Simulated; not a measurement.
**C₃H₅Cl₂F with the probe Li+: a probe moved round a molecule**

A grid of calculations on C₃H₅Cl₂F (SMILES CCC(F)(Cl)Cl) with the probe Li+, to see where the energy is lowest and how it rises around there.

The runs use an electronic-structure code; RKS PBE-D4/def2-SVP.

## (1) The starting structure

11 atoms, charge 0, spin multiplicity 1.

Atoms are counted from 1 here; the program's logs count them from 0.

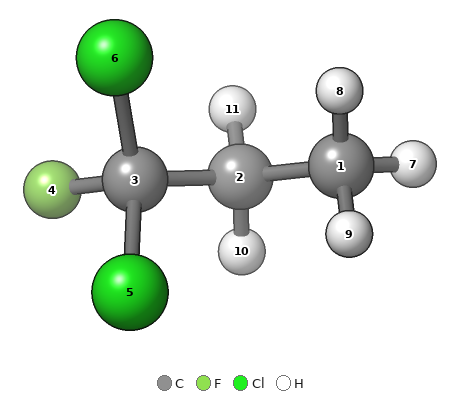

The starting geometry (colours as in the key); atoms are numbered from 1 in the order of the file.

Geometry (Å):

```
C     0.1195   -1.2101   -0.5772
C    -0.3785   -0.2170    0.4660
C     0.0995    1.2188    0.2983
F    -0.4139    1.9884    1.2883
Cl    1.9008    1.3285    0.3954
Cl   -0.4470    1.9149   -1.2775
H    -0.2870   -2.2187   -0.3688
H    -0.2012   -0.9108   -1.5943
H     1.2253   -1.2733   -0.5684
H    -0.0645   -0.5163    1.4885
H    -1.4878   -0.1614    0.4705
```

This geometry comes from a loose relaxation at PBE in a small basis, which is not shown.

## (2) Geometry optimisation

Input file input.yaml:

```yaml
crystal:
  periodic: [false, false, false]
  atoms:
    - { symbol: C, position_ang: [0.11948, -1.210111, -0.577239] }
    - { symbol: C, position_ang: [-0.378484, -0.217038, 0.465993] }
    - { symbol: C, position_ang: [0.099486, 1.218801, 0.298275] }
    - { symbol: F, position_ang: [-0.413896, 1.988418, 1.288296] }
    - { symbol: Cl, position_ang: [1.900791, 1.328451, 0.395425] }
    - { symbol: Cl, position_ang: [-0.446979, 1.914942, -1.277501] }
    - { symbol: H, position_ang: [-0.286956, -2.218741, -0.368816] }
    - { symbol: H, position_ang: [-0.201229, -0.910793, -1.594349] }
    - { symbol: H, position_ang: [1.22532, -1.273314, -0.568396] }
    - { symbol: H, position_ang: [-0.064459, -0.516324, 1.488455] }
    - { symbol: H, position_ang: [-1.487774, -0.161392, 0.470457] }
basis:
  gaussian: { orbitals: def2-SVP }
hamiltonian:
  xc: pbe
  dispersion: d4
output:
  forces: true
relax:
  f_tol: 0.003
  max_steps: 120
```

Launch:

```
dft run input.yaml --threads 1 --pin off --max-ram 2560MiB --backend cpu --events-out ev --progress --plain --runs-dir out
```

The program printed (excerpt; [...] marks lines left out):

```text
Warning: RAYON_NUM_THREADS=1 ignored (pool sized by the plan → 1); use --threads N
[...]
Functional definition: PBE
[...]
1302 factors; their error is unknown
[...]
mean field -30925.52411217 eV, -1136.4920490492 hartree, gradient 3.2e-5 eV, S^2 0.000000; 0 other end points of the search recorded, 0 dependent functions left out
[...]
reference -30925.52414151 eV, -1136.4920501272 hartree; 33, 33 occupied and 84, 84 virtual orbitals, 1302 factors
relax step   1: F+E_penalty+E_count = -30925.80794839 eV  Δ(F+E_penalty+E_count) = +0.000e0 eV  max|allowed force component| = 1.345e-2 eV/Å  Δτ_max = 0.0000 Å  (29 SCF iters, accepted)
[...]
relax step   2: F+E_penalty+E_count = -30925.80797076 eV  Δ(F+E_penalty+E_count) = -2.237e-5 eV  max|allowed force component| = 6.818e-3 eV/Å  Δτ_max = 0.0023 Å  (24 SCF iters, accepted)
[...]
relax step   3: F+E_penalty+E_count = -30925.80797469 eV  Δ(F+E_penalty+E_count) = -3.934e-6 eV  max|allowed force component| = 1.694e-3 eV/Å  Δτ_max = 0.0013 Å  (21 SCF iters, accepted)
1302 factors; their error is unknown
[...]
mean field -30925.52407718 eV, -1136.4920477631 hartree, gradient 2.7e-5 eV, S^2 0.000000; 1 other end points of the search recorded, 0 dependent functions left out
[...]
reference -30925.52410650 eV, -1136.4920488408 hartree; 33, 33 occupied and 84, 84 virtual orbitals, 1302 factors
Total energy: -30925.80800402 eV, -1136.5024818820 hartree
Atom 0 at     0.119260    -1.209153    -0.577149 Å, force    -0.000262    -0.000401    -0.001140 eV/Å
Atom 1 at    -0.379175    -0.217128     0.466531 Å, force     0.000026     0.001195     0.000920 eV/Å
Atom 2 at     0.099668     1.218348     0.298340 Å, force     0.000170    -0.001694    -0.000420 eV/Å
Atom 3 at    -0.413717     1.989639     1.287685 Å, force    -0.000526     0.000310     0.000165 eV/Å
Atom 4 at     1.901133     1.326993     0.396095 Å, force     0.000205     0.000041     0.000458 eV/Å
Atom 5 at    -0.445220     1.913355    -1.278630 Å, force    -0.000090     0.000043     0.000163 eV/Å
Atom 6 at    -0.284832    -2.218542    -0.368183 Å, force     0.000272    -0.000035     0.000261 eV/Å
Atom 7 at    -0.203339    -0.910347    -1.593740 Å, force    -0.000126    -0.000375    -0.000143 eV/Å
Atom 8 at     1.225150    -1.270124    -0.569766 Å, force     0.000272     0.000122    -0.000313 eV/Å
Atom 9 at    -0.065190    -0.517841     1.488533 Å, force     0.000114     0.000262     0.000084 eV/Å
Atom 10 at    -1.488439    -0.162302     0.470883 Å, force    -0.000057     0.000532    -0.000035 eV/Å
Dipole moment:    -0.118987    -0.377457     0.034593 e Å
```

Run time: 19 s. Hardware: 1 thread of Arm Neoverse V1, shared host; peak memory 0.16 GiB.

Step by step:

| step | energy from step 1 (eV) | largest force component (eV/Å) |
| --- | --- | --- |
| 1 | 0.0000 | 0.0134 |
| 2 | 0.0000 | 0.0068 |
| 3 | 0.0000 | 0.0017 |

Bonds that changed most:

| bond | before (Å) | after (Å) | change (Å) |
| --- | --- | --- | --- |
| C3–F4 | 1.355 | 1.355 | +0.000 |
| C1–C2 | 1.524 | 1.524 | -0.000 |
| C3–Cl5 | 1.807 | 1.807 | +0.000 |
| C3–Cl6 | 1.807 | 1.807 | +0.000 |
| C1–H9 | 1.108 | 1.108 | -0.000 |
| C2–H11 | 1.111 | 1.111 | -0.000 |
| C1–H8 | 1.108 | 1.108 | -0.000 |
| C1–H7 | 1.107 | 1.107 | -0.000 |

## (3) The part Li+ alone

Input file input.yaml:

```yaml
crystal:
  periodic: [false, false, false]
  atoms:
    - { symbol: Li, position_ang: [0.0, 0.0, 0.0] }
total_charge: 1
basis:
  gaussian: { orbitals: def2-SVP }
hamiltonian:
  xc: pbe
```

Launch:

```
dft run input.yaml --threads 1 --pin off --max-ram 2560MiB --backend cpu --events-out ev --progress --plain --runs-dir out
```

The program printed:

```text
Warning: RAYON_NUM_THREADS=1 ignored (pool sized by the plan → 1); use --threads N
Engine: dft, aarch64-unknown-linux-gnu
Functional definition: PBE
  parameter kappa = 0.804
  parameter beta = 0.06672455060314922
  exchange = pbe_x(kappa = kappa, mu = beta*pi^2/3)
  correlation = pbe_c(beta = beta)
37 factors; integrals over basis functions are off by at most 3.2e-5 eV
mean field evaluation 1: about -197.3327 eV, gradient 6.8e-2 eV
mean field evaluation 2: about -197.3327 eV, gradient 6.8e-2 eV
mean field evaluation 4: about -197.3327 eV, gradient 7.4e-7 eV
mean field -197.33272491 eV, -7.2518438835 hartree, gradient 6.3e-5 eV, S^2 0.000000; 0 other end points of the search recorded, 0 dependent functions left out
reference -197.33274419 eV, -7.2518445920 hartree; 1, 1 occupied and 8, 8 virtual orbitals, 37 factors
Total energy: -197.33274419 eV, -7.2518445920 hartree
```

It took 0.11 s on 1 thread of Arm Neoverse V1, shared host; peak memory 0.06 GiB.

## (4) The grid

The probe is moved over the molecule's main plane (x and y are the axes of that plane, centred on the molecule).

- x of the probe's Li atom: 11 values from −5.80 to 5.80 Å
- y of the probe's Li atom: 9 values from −4.64 to 4.64 Å

Nothing else is relaxed (molecule and probe rigid). Energies count from molecule and probe far apart, each relaxed in its own basis (no counterpoise correction). Points are written as (first, second).

The probe Li+ moves over a plane: the molecule's main plane. The molecule is turned into the frame of its main axes, as the inputs below show.

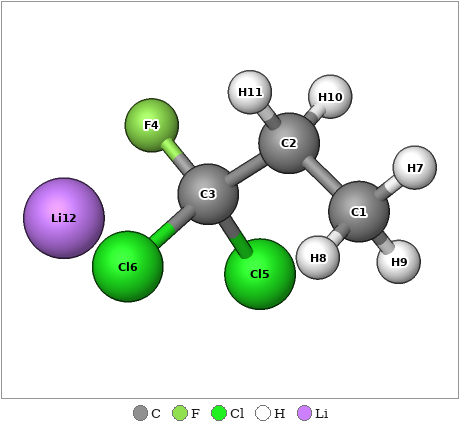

The geometry at (−4.64 Å, 2.32 Å).

Below, 2 of the grid's runs; all are launched alike.

## (5) Point (−3.48 Å, 0.00 Å)

Input file input.yaml:

```yaml
crystal:
  periodic: [false, false, false]
  atoms:
    - { symbol: C, position_ang: [2.147316, -0.00023, -0.183044] }
    - { symbol: C, position_ang: [0.961483, -0.000899, 0.773836] }
    - { symbol: C, position_ang: [-0.415069, 3.7e-05, 0.123241] }
    - { symbol: F, position_ang: [-1.373099, 0.000384, 1.082113] }
    - { symbol: Cl, position_ang: [-0.65951, 1.471229, -0.897778] }
    - { symbol: Cl, position_ang: [-0.661122, -1.470521, -0.898369] }
    - { symbol: H, position_ang: [3.097094, -0.003011, 0.385936] }
    - { symbol: H, position_ang: [2.131121, -0.895697, -0.834726] }
    - { symbol: H, position_ang: [2.133715, 0.898326, -0.830482] }
    - { symbol: H, position_ang: [0.97873, 0.891155, 1.435233] }
    - { symbol: H, position_ang: [0.97833, -0.894246, 1.433488] }
    - { symbol: Li, position_ang: [-3.48, 0.0, 0.0] }
total_charge: 1
basis:
  gaussian: { orbitals: def2-SVP }
hamiltonian:
  xc: pbe
  dispersion: d4
output:
  forces: true
```

Launch:

```
dft run input.yaml --threads 1 --pin off --max-ram 2560MiB --backend cpu --events-out ev --progress --plain --runs-dir out
```

The program printed (excerpt; [...] marks lines left out):

```text
Warning: RAYON_NUM_THREADS=1 ignored (pool sized by the plan → 1); use --threads N
[...]
Functional definition: PBE
[...]
1438 factors; their error is unknown
[...]
mean field -31123.94373157 eV, -1143.7838355685 hartree, gradient 1.5e-5 eV, S^2 0.000000; 0 other end points of the search recorded, 0 dependent functions left out
[...]
reference -31123.94380734 eV, -1143.7838383529 hartree; 34, 34 occupied and 92, 92 virtual orbitals, 1438 factors
Total energy: -31124.27147443 eV, -1143.7958798964 hartree
Atom 0 at     2.147316    -0.000230    -0.183044 Å, force    -0.075642    -0.000668    -0.110854 eV/Å
Atom 1 at     0.961483    -0.000899     0.773836 Å, force    -0.109197     0.000150     0.073885 eV/Å
Atom 2 at    -0.415069     0.000037     0.123241 Å, force     1.797917     0.000996    -0.769992 eV/Å
Atom 3 at    -1.373099     0.000384     1.082113 Å, force    -1.232881    -0.000216     0.646730 eV/Å
Atom 4 at    -0.659510     1.471229    -0.897778 Å, force    -0.349301    -0.066761     0.055447 eV/Å
Atom 5 at    -0.661122    -1.470521    -0.898369 Å, force    -0.349493     0.066285     0.054979 eV/Å
Atom 6 at     3.097094    -0.003011     0.385936 Å, force    -0.057191     0.000453    -0.001678 eV/Å
Atom 7 at     2.131121    -0.895697    -0.834726 Å, force     0.056293    -0.008243     0.010383 eV/Å
Atom 8 at     2.133715     0.898326    -0.830482 Å, force     0.055609     0.008087     0.010182 eV/Å
Atom 9 at     0.978730     0.891155     1.435233 Å, force    -0.005007     0.010176     0.021509 eV/Å
Atom 10 at     0.978330    -0.894246     1.433488 Å, force    -0.005174    -0.010304     0.021510 eV/Å
Atom 11 at    -3.480000     0.000000     0.000000 Å, force     0.274067     0.000045    -0.012102 eV/Å
Dipole moment:    -2.143328    -0.000271     0.322810 e Å
```

Wall time 6.5 s (1 thread of Arm Neoverse V1, shared host); peak memory 0.17 GiB.

That is −109 kJ/mol from the zero.

## (6) Point (−4.64 Å, 2.32 Å)

input.yaml, as its differences from that of step 5:

```diff
@@ -14,3 +14,3 @@
     - { symbol: H, position_ang: [0.97833, -0.894246, 1.433488] }
-    - { symbol: Li, position_ang: [-3.48, 0.0, 0.0] }
+    - { symbol: Li, position_ang: [-4.64, 2.32, 0.0] }
 total_charge: 1
```

Launch:

```
dft run input.yaml --threads 1 --pin off --max-ram 2560MiB --backend cpu --events-out ev --progress --plain --runs-dir out
```

The program printed (excerpt; [...] marks lines left out):

```text
Warning: RAYON_NUM_THREADS=1 ignored (pool sized by the plan → 1); use --threads N
[...]
Functional definition: PBE
[...]
1438 factors; their error is unknown
[...]
mean field -31123.21599568 eV, -1143.7570917678 hartree, gradient 6.7e-5 eV, S^2 0.000000; 0 other end points of the search recorded, 0 dependent functions left out
[...]
reference -31123.21610079 eV, -1143.7570956304 hartree; 34, 34 occupied and 92, 92 virtual orbitals, 1438 factors
Total energy: -31123.53305397 eV, -1143.7687434452 hartree
Atom 0 at     2.147316    -0.000230    -0.183044 Å, force    -0.026648    -0.007059    -0.042494 eV/Å
Atom 1 at     0.961483    -0.000899     0.773836 Å, force    -0.013011     0.078307    -0.031667 eV/Å
Atom 2 at    -0.415069     0.000037     0.123241 Å, force     0.472972    -0.615706    -0.022708 eV/Å
Atom 3 at    -1.373099     0.000384     1.082113 Å, force    -0.373187     0.141877     0.148270 eV/Å
Atom 4 at    -0.659510     1.471229    -0.897778 Å, force    -0.295854     0.305275    -0.101389 eV/Å
Atom 5 at    -0.661122    -1.470521    -0.898369 Å, force    -0.063686     0.192640     0.063520 eV/Å
Atom 6 at     3.097094    -0.003011     0.385936 Å, force    -0.031855     0.003866    -0.008337 eV/Å
Atom 7 at     2.131121    -0.895697    -0.834726 Å, force     0.023033     0.003212     0.013261 eV/Å
Atom 8 at     2.133715     0.898326    -0.830482 Å, force     0.041934     0.005853    -0.000275 eV/Å
Atom 9 at     0.978730     0.891155     1.435233 Å, force     0.012074     0.006568     0.024384 eV/Å
Atom 10 at     0.978330    -0.894246     1.433488 Å, force    -0.030288     0.001882    -0.009358 eV/Å
Atom 11 at    -4.640000     2.320000     0.000000 Å, force     0.284518    -0.116716    -0.033207 eV/Å
Dipole moment:    -3.630102     2.044774     0.369402 e Å
```

Run time: 5.7 s. Hardware: 1 thread of Arm Neoverse V1, shared host; peak memory 0.17 GiB.

On the map this point reads −38 kJ/mol.

## (7) The map

81 points were computed, and 18 have no value (skipped by design, atoms too close, or no result). Energies in kJ/mol, from molecule and probe far apart, each relaxed in its own basis (no counterpoise correction):

| y of the probe's Li atom (Å) ↓, x of the probe's Li atom (Å) → | −5.80 | −4.64 | −3.48 | −2.32 | −1.16 | 0.00 | 1.16 | 2.32 | 3.48 | 4.64 | 5.80 |
| --- | --- | --- | --- | --- | --- | --- | --- | --- | --- | --- | --- |
| 4.64 | −10 | −14 | −24 | −38 | −48 | −45 | −29 | −12 | −2 | 3 | 4 |
| 3.48 | −14 | −24 | −50 | −83 | −92 | −88 | −69 | −35 | −12 | −1 | 4 |
| 2.32 | −18 | −38 | −84 | −100 | – | – | −82 | −50 | −32 | −13 | 1 |
| 1.16 | −21 | −48 | −105 | −71 | – | – | – | – | 62 | −22 | −4 |
| 0.00 | −23 | −52 | −109 | – | – | – | – | – | – | −13 | −7 |
| −1.16 | −21 | −48 | −105 | −71 | – | – | – | – | 64 | −22 | −4 |
| −2.32 | −18 | −38 | −84 | −100 | – | – | −82 | −50 | −32 | −13 | 1 |
| −3.48 | −14 | −24 | −50 | −83 | −92 | −88 | −69 | −35 | −12 | −1 | 4 |
| −4.64 | −10 | −14 | −24 | −38 | −48 | −45 | −29 | −12 | −2 | 3 | 4 |

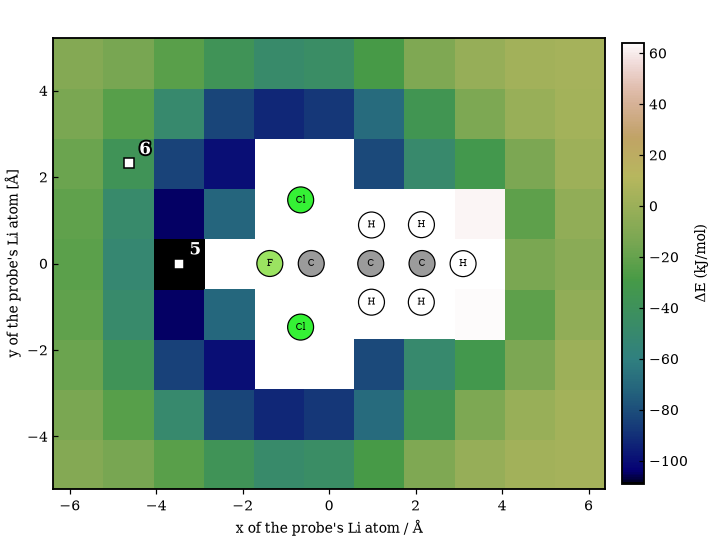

The map; numbers mark the steps of this session that print a point's run. Drawn: one coloured cell a grid point, labelled circles for the molecule's atoms, projected on the plane, blanks where no value was computed.

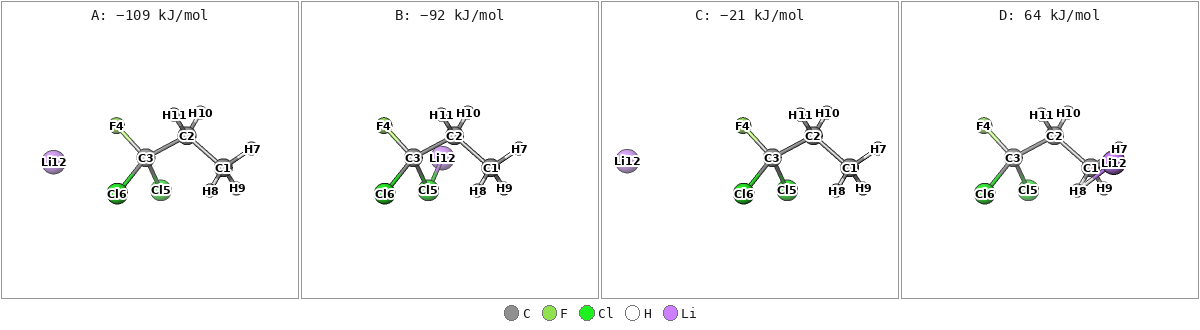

Structures on the grid, at one scale: A at (−3.48 Å, 0.00 Å); B at (−1.16 Å, 3.48 Å); C at (−5.80 Å, 1.16 Å); D at (3.48 Å, −1.16 Å).

On the same grid, largest force on an atom (eV/Å):

| y of the probe's Li atom (Å) ↓, x of the probe's Li atom (Å) → | −5.80 | −4.64 | −3.48 | −2.32 | −1.16 | 0.00 | 1.16 | 2.32 | 3.48 | 4.64 | 5.80 |
| --- | --- | --- | --- | --- | --- | --- | --- | --- | --- | --- | --- |
| 4.64 | 0.39 | 0.54 | 0.81 | 1.17 | 1.45 | 1.39 | 1.04 | 0.68 | 0.46 | 0.34 | 0.27 |
| 3.48 | 0.44 | 0.67 | 1.14 | 1.87 | 2.47 | 2.34 | 1.56 | 0.87 | 0.56 | 0.41 | 0.31 |
| 2.32 | 0.48 | 0.78 | 1.41 | 2.52 | – | – | 2.10 | 1.05 | 0.75 | 0.51 | 0.36 |
| 1.16 | 0.51 | 0.87 | 1.70 | 3.52 | – | – | – | – | 5.33 | 0.68 | 0.43 |
| 0.00 | 0.52 | 0.93 | 1.96 | – | – | – | – | – | – | 0.91 | 0.47 |
| −1.16 | 0.51 | 0.87 | 1.70 | 3.52 | – | – | – | – | 5.41 | 0.68 | 0.43 |
| −2.32 | 0.48 | 0.78 | 1.41 | 2.52 | – | – | 2.09 | 1.05 | 0.76 | 0.51 | 0.36 |
| −3.48 | 0.44 | 0.67 | 1.14 | 1.87 | 2.47 | 2.34 | 1.56 | 0.87 | 0.56 | 0.41 | 0.31 |
| −4.64 | 0.39 | 0.55 | 0.81 | 1.17 | 1.45 | 1.39 | 1.04 | 0.68 | 0.46 | 0.34 | 0.27 |

On the same grid, charge on the probe (e):

```
y of the probe's Li atom (Å) ↓, x of the probe's Li atom (Å) →  −5.80  −4.64  −3.48  −2.32  −1.16  0.00  1.16  2.32  3.48  4.64  5.80
                                                          4.64   1.00   0.99   0.97   0.94   0.90  0.90  0.93  0.97  0.99  1.00  1.00
                                                          3.48   0.99   0.98   0.92   0.85   0.82  0.81  0.82  0.90  0.96  0.98  1.00
                                                          2.32   0.99   0.95   0.86   0.79      –     –  0.71  0.77  0.87  0.94  0.99
                                                          1.16   0.99   0.94   0.82   0.75      –     –     –     –  0.78  0.90  0.97
                                                          0.00   0.99   0.94   0.81      –      –     –     –     –     –  0.91  0.96
                                                         −1.16   0.99   0.94   0.82   0.75      –     –     –     –  0.78  0.90  0.97
                                                         −2.32   0.99   0.95   0.86   0.79      –     –  0.71  0.77  0.87  0.94  0.99
                                                         −3.48   0.99   0.98   0.92   0.85   0.82  0.81  0.82  0.90  0.96  0.98  1.00
                                                         −4.64   1.00   0.99   0.97   0.94   0.90  0.90  0.93  0.97  0.99  1.00  1.00
```

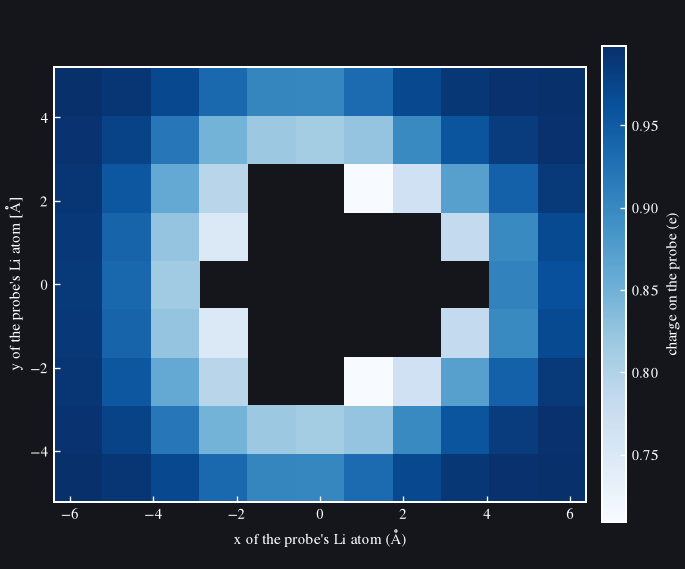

The charge on the probe over the grid. The picture shows one coloured cell a grid point, blanks where no value was computed.

## (8) Summary of results

| quantity | value |
| --- | --- |
| lowest point | (−3.48 Å, 0.00 Å) [nearest 1 F at 2.37 Å], −109 kJ/mol |
| highest computed point (blank points may lie higher) | (3.48 Å, −1.16 Å), 173 kJ/mol above the lowest |
| largest force on an atom (eV/Å) | 0.27 at (5.80 Å, 4.64 Å) to 5.41 at (3.48 Å, −1.16 Å); 1.96 at the lowest point |
| charge on the probe (e) | 0.71 at (1.16 Å, −2.32 Å) to 1.00 at (5.80 Å, −4.64 Å); 0.81 at the lowest point |
| time for the whole task | 10 min on 1 thread, shared host |

**Reading.** The lowest computed point is at (−3.48 Å, 0.00 Å) [nearest 1 F at 2.37 Å], −109 kJ/mol from molecule and probe far apart, each relaxed in its own basis (no counterpoise correction). The grid is coarse, so the true minimum lies between grid points and may sit elsewhere than the lowest one. The highest computed point, (3.48 Å, −1.16 Å) [nearest 1 H at 1.28 Å], lies 173 kJ/mol above the lowest. Between some neighbouring points the energy changes steeply; a change of electronic state there was not ruled out. Without a counterpoise correction the wells come out somewhat too deep.
